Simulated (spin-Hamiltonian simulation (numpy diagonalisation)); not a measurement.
# Zeeman diagram of Ni²⁺

Levels of a spin Hamiltonian for Ni²⁺ with the field along x. Spin S = 1; g = 2.2883, 2.2837 and 2.2894 along x, y and z; D = −3870 MHz.

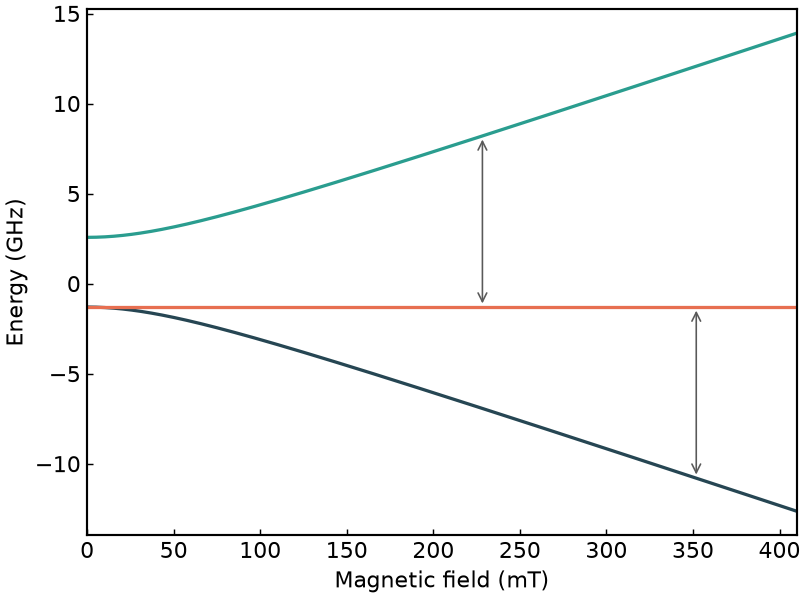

The diagram has 3 levels: 2S + 1 = 3 for the electron spin; the nucleus is left out. At zero field they fall into two groups, 3870 MHz apart. The splitting is the zero-field splitting of the electron spin. Arrows mark the allowed transitions at 9.5 GHz: 228.3 mT and 351.9 mT.

Values given without a source come from calculations.
